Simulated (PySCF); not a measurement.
## Run report: C$_{2}$H$_{6}$GeO, geometry relaxation

System: C$_{2}$H$_{6}$GeO, multiplicity 3.
Method: PBE0-D3(BJ)/def2-SVP geometry optimisation, gas phase (PySCF 2.14.0).

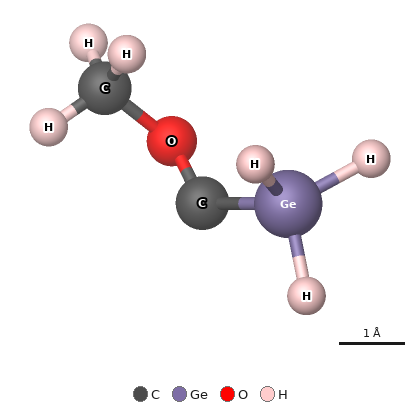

**Figure 1.** The input geometry (ball-and-stick view, seen at a tilt). Sticks mark near contacts.

Key numbers:

- outcome: converged
- total energy: −2231.085659 hartree
- ⟨S²⟩: 2.007
- dipole moment: 1.90 D
- point group: C1
- hardware: 1 CPU thread, shared host
- wall time: 44 s
- peak memory: 0.44 GiB

Input:
```
{"job": {"xc": "PBE0", "basis": "def2-SVP", "d3": "d3bj", "grid": 1, "kind": "geom"}, "charge": 0, "multiplicity": 3}
C      0.536760    -0.536374     0.676030
Ge     1.767287     0.472223    -0.374174
O     -0.576400    -1.159007     0.363895
C     -1.795812    -0.422975     0.321310
H      2.961175     0.688269     0.487388
H      1.212474     1.835873    -0.719634
H      2.207143    -0.141313    -1.677319
H     -2.581043    -1.133044     0.069429
H     -1.999603     0.035295     1.292893
H     -1.731979     0.361052    -0.439817
```

The first line tells a small driver script what to run in PySCF; the rest is the geometry in Å.

Launch command:
```bash
OMP_NUM_THREADS=1 python <driver script> task.json out
```

Output:
```
step   0  E = -2231.08258792  max force = 0.014643
step   1  E = -2231.08507527  max force = 0.004808
step   2  E = -2231.08542084  max force = 0.000581
step   3  E = -2231.08549025  max force = 0.000537
step   4  E = -2231.08555181  max force = 0.000886
step   5  E = -2231.08556947  max force = 0.000768
step   6  E = -2231.08559499  max force = 0.000554
step   7  E = -2231.08561818  max force = 0.000518
step   8  E = -2231.08564637  max force = 0.000596
step   9  E = -2231.08565879  max force = 0.000353
optimisation converged
```

Trajectory as extended XYZ (Å, eV, eV/Å), 10 frames, from step=0 to step=9:
```
10
Properties=species:S:1:pos:R:3:forces:R:3 step=0 energy=-60710.84954
C     0.5368   -0.5364    0.6760   -0.3386  -0.2427   0.0952
Ge    1.7673    0.4722   -0.3742   -0.2305   0.0740   0.0495
O    -0.5764   -1.1590    0.3639   -0.0225  -0.0624  -0.0120
C    -1.7958   -0.4230    0.3213    0.4473  -0.0971   0.0704
H     2.9612    0.6883    0.4874    0.7530   0.0960   0.5570
H     1.2125    1.8359   -0.7196   -0.3449   0.5892  -0.1322
H     2.2071   -0.1413   -1.6773    0.1027  -0.4816  -0.5770
H    -2.5810   -1.1330    0.0694   -0.2373  -0.1601  -0.0868
H    -1.9996    0.0353    1.2929   -0.0704   0.1014   0.2398
H    -1.7320    0.3610   -0.4398   -0.0588   0.1834  -0.2039
10
Properties=species:S:1:pos:R:3:forces:R:3 step=1 energy=-60710.91723
C     0.4940   -0.5973    0.6495    0.0023   0.0823  -0.0504
Ge    1.7376    0.4924   -0.3555    0.1100   0.0477  -0.1352
O    -0.6056   -1.1999    0.2528    0.0919  -0.0119   0.0164
C    -1.8225   -0.4723    0.2923   -0.1157   0.0467  -0.0304
H     2.9793    0.7071    0.5418   -0.1746  -0.0220  -0.1223
H     1.1295    1.8851   -0.7296    0.0832  -0.2472   0.0792
H     2.1460   -0.2277   -1.6790   -0.0473   0.1305   0.2111
H    -2.6280   -1.1754    0.0411    0.0274   0.0229   0.0121
H    -1.9977   -0.0467    1.2935    0.0222  -0.0300  -0.0094
H    -1.8076    0.3454   -0.4494    0.0005  -0.0189   0.0290
10
Properties=species:S:1:pos:R:3:forces:R:3 step=2 energy=-60710.92663
C     0.4879   -0.5759    0.6273   -0.0003   0.0179  -0.0039
Ge    1.7528    0.4899   -0.3677    0.0070  -0.0186  -0.0191
O    -0.6071   -1.1797    0.2215    0.0108  -0.0137  -0.0162
C    -1.8359   -0.4725    0.3024   -0.0299   0.0266   0.0098
H     2.9594    0.7282    0.5495    0.0026  -0.0001   0.0064
H     1.1491    1.8563   -0.7733   -0.0124   0.0016   0.0022
H     2.1963   -0.2402   -1.6556    0.0071   0.0017   0.0114
H    -2.6328   -1.1753    0.0285    0.0075  -0.0049  -0.0007
H    -2.0040   -0.0987    1.3245   -0.0010  -0.0085   0.0021
H    -1.8407    0.3785   -0.3994    0.0086  -0.0020   0.0081
10
Properties=species:S:1:pos:R:3:forces:R:3 step=3 energy=-60710.92852
C     0.4803   -0.5604    0.6071    0.0152  -0.0084   0.0051
Ge    1.7657    0.4887   -0.3775   -0.0201  -0.0072   0.0101
O    -0.6119   -1.1623    0.1911   -0.0162  -0.0016  -0.0115
C    -1.8482   -0.4727    0.3130    0.0013   0.0075   0.0050
H     2.9474    0.7478    0.5644    0.0188   0.0032   0.0180
H     1.1646    1.8433   -0.8195   -0.0120   0.0276  -0.0137
H     2.2440   -0.2613   -1.6385    0.0135  -0.0180  -0.0161
H    -2.6381   -1.1722    0.0127   -0.0014  -0.0026  -0.0037
H    -2.0123   -0.1498    1.3529   -0.0022  -0.0051   0.0023
H    -1.8665    0.4096   -0.3480    0.0032   0.0044   0.0046
10
Properties=species:S:1:pos:R:3:forces:R:3 step=4 energy=-60710.93019
C     0.4620   -0.5297    0.5622    0.0393  -0.0384   0.0038
Ge    1.7916    0.4862   -0.3964   -0.0441   0.0232   0.0315
O    -0.6266   -1.1208    0.1208   -0.0456   0.0189   0.0055
C    -1.8737   -0.4726    0.3356    0.0412  -0.0212  -0.0055
H     2.9170    0.7946    0.5988    0.0159   0.0058   0.0156
H     1.2047    1.8148   -0.9288    0.0024   0.0211  -0.0225
H     2.3477   -0.3144   -1.5914    0.0099  -0.0250  -0.0237
H    -2.6540   -1.1514   -0.0300   -0.0084   0.0036  -0.0077
H    -2.0261   -0.2738    1.4077   -0.0071   0.0014   0.0031
H    -1.9176    0.4779   -0.2208   -0.0034   0.0107   0.0000
10
Properties=species:S:1:pos:R:3:forces:R:3 step=5 energy=-60710.93067
C     0.4557   -0.5225    0.5445    0.0322  -0.0395  -0.0012
Ge    1.7992    0.4849   -0.4025   -0.0262   0.0258   0.0212
O    -0.6338   -1.1035    0.0911   -0.0366   0.0227   0.0168
C    -1.8816   -0.4714    0.3445    0.0343  -0.0191  -0.0132
H     2.8997    0.8196    0.6131    0.0046   0.0047   0.0053
H     1.2195    1.7990   -0.9796    0.0038   0.0054  -0.0139
H     2.3889   -0.3399   -1.5659    0.0033  -0.0132  -0.0116
H    -2.6613   -1.1311   -0.0559   -0.0067   0.0049  -0.0060
H    -2.0319   -0.3328    1.4264   -0.0049   0.0003   0.0023
H    -1.9295    0.5085   -0.1579   -0.0038   0.0079   0.0003
10
Properties=species:S:1:pos:R:3:forces:R:3 step=6 energy=-60710.93137
C     0.4543   -0.5279    0.5326    0.0089  -0.0285  -0.0067
Ge    1.8006    0.4831   -0.4055    0.0104   0.0153  -0.0024
O    -0.6391   -1.0936    0.0683   -0.0119   0.0153   0.0231
C    -1.8834   -0.4685    0.3508    0.0039  -0.0002  -0.0149
H     2.8788    0.8498    0.6244   -0.0077   0.0020  -0.0076
H     1.2201    1.7784   -1.0253   -0.0008  -0.0116   0.0025
H     2.4219   -0.3614   -1.5403   -0.0020   0.0073   0.0064
H    -2.6662   -1.0996   -0.0881    0.0003   0.0026  -0.0020
H    -2.0383   -0.3877    1.4380   -0.0002  -0.0026  -0.0005
H    -1.9237    0.5381   -0.0973   -0.0007   0.0004   0.0021
10
Properties=species:S:1:pos:R:3:forces:R:3 step=7 energy=-60710.93200
C     0.4589   -0.5451    0.5324   -0.0073  -0.0135  -0.0101
Ge    1.7957    0.4805   -0.4042    0.0267   0.0014  -0.0160
O    -0.6399   -1.0984    0.0654    0.0082   0.0045   0.0192
C    -1.8782   -0.4646    0.3510   -0.0191   0.0147  -0.0087
H     2.8648    0.8696    0.6273   -0.0103  -0.0002  -0.0103
H     1.2011    1.7623   -1.0393   -0.0059  -0.0154   0.0111
H     2.4330   -0.3648   -1.5304   -0.0015   0.0165   0.0140
H    -2.6655   -1.0754   -0.1084    0.0045  -0.0002   0.0005
H    -2.0421   -0.4056    1.4385    0.0025  -0.0035  -0.0019
H    -1.9029    0.5523   -0.0747    0.0023  -0.0042   0.0022
10
Properties=species:S:1:pos:R:3:forces:R:3 step=8 energy=-60710.93277
C     0.4682   -0.5755    0.5380   -0.0131   0.0058  -0.0119
Ge    1.7857    0.4757   -0.4002    0.0243  -0.0126  -0.0183
O    -0.6387   -1.1154    0.0742    0.0202  -0.0068   0.0079
C    -1.8671   -0.4584    0.3474   -0.0306   0.0225   0.0018
H     2.8499    0.8872    0.6270   -0.0068  -0.0017  -0.0060
H     1.1615    1.7433   -1.0344   -0.0086  -0.0107   0.0124
H     2.4365   -0.3553   -1.5294    0.0018   0.0157   0.0137
H    -2.6611   -1.0509   -0.1243    0.0054  -0.0028   0.0017
H    -2.0433   -0.4006    1.4331    0.0037  -0.0031  -0.0019
H    -1.8667    0.5607   -0.0737    0.0038  -0.0061   0.0007
10
Properties=species:S:1:pos:R:3:forces:R:3 step=9 energy=-60710.93310
C     0.4725   -0.5906    0.5391   -0.0068   0.0070  -0.0098
Ge    1.7815    0.4721   -0.3990    0.0075  -0.0103  -0.0067
O    -0.6387   -1.1248    0.0791    0.0139  -0.0049   0.0015
C    -1.8620   -0.4550    0.3455   -0.0181   0.0126   0.0050
H     2.8420    0.8939    0.6273   -0.0013  -0.0012  -0.0004
H     1.1394    1.7330   -1.0276   -0.0056  -0.0028   0.0052
H     2.4412   -0.3466   -1.5309    0.0036   0.0060   0.0055
H    -2.6595   -1.0418   -0.1272    0.0026  -0.0022   0.0013
H    -2.0413   -0.3920    1.4303    0.0021  -0.0009  -0.0008
H    -1.8501    0.5626   -0.0791    0.0023  -0.0034  -0.0007
```

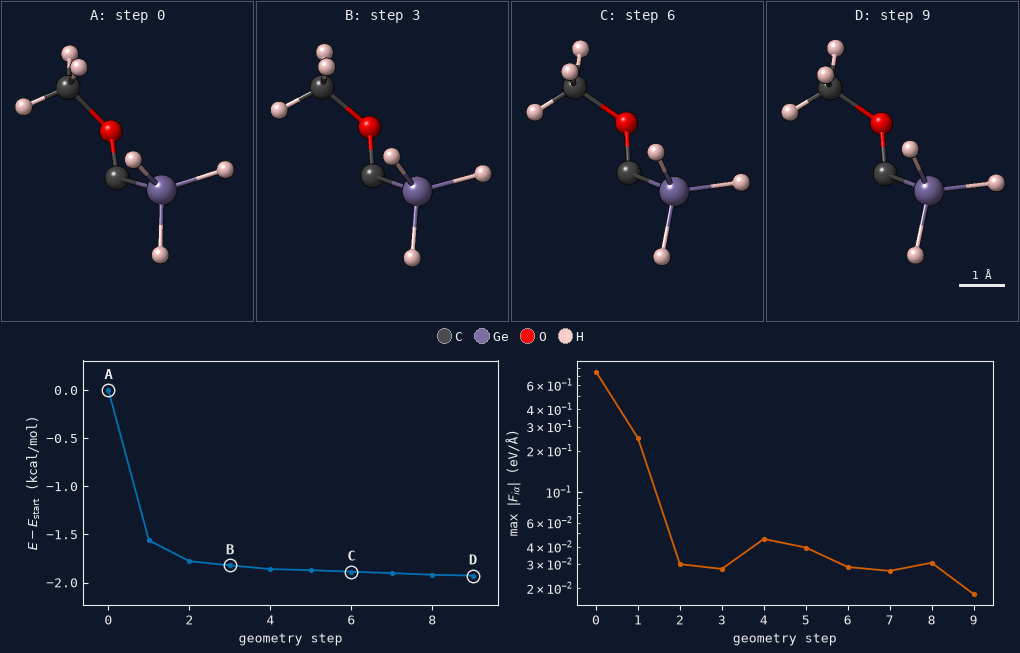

**Figure 2.** Frames of the relaxation (ball-and-stick view, seen at a tilt) above the curves, on which the letters mark them (steps are counted from 0).

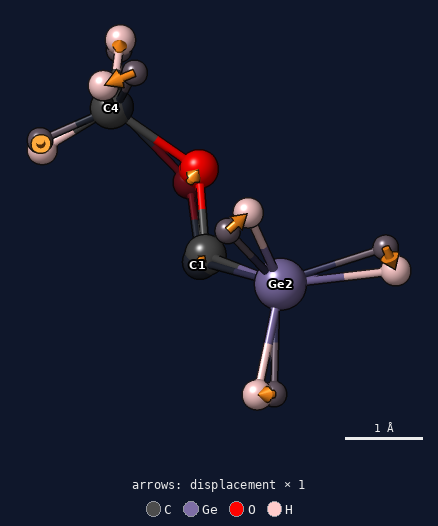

**Figure 3.** Start (faint) and end (solid) with the displacements as orange arrows, at true length (ball-and-stick view, seen at a tilt). The two geometries are laid on each other by the best rigid fit. After 9 geometry steps the energy has fallen by 1.93 kcal/mol. The largest force component goes from 0.75 to 0.018 eV/Å. H10 moves most after the best rigid fit: 0.45 Å. Largest moves by element: H 0.45 Å, O 0.25 Å, C 0.12 Å, Ge 0.06 Å. Distances before and after: Ge2–H5 1.488 → 1.535 Å, Ge2–H7 1.506 → 1.545 Å, Ge2–H6 1.512 → 1.548 Å, C1–Ge2 1.906 → 1.930 Å. Among the angles that change: C1–Ge2–H7 116.7° → 110.7°, Ge2–C1–O3 131.8° → 128.8°, H5–Ge2–H6 107.2° → 109.5°. (Atoms are counted from 1 in the order of the input.)

Hardware: one thread of Intel Xeon Platinum 8488C. The machine was shared with other jobs.
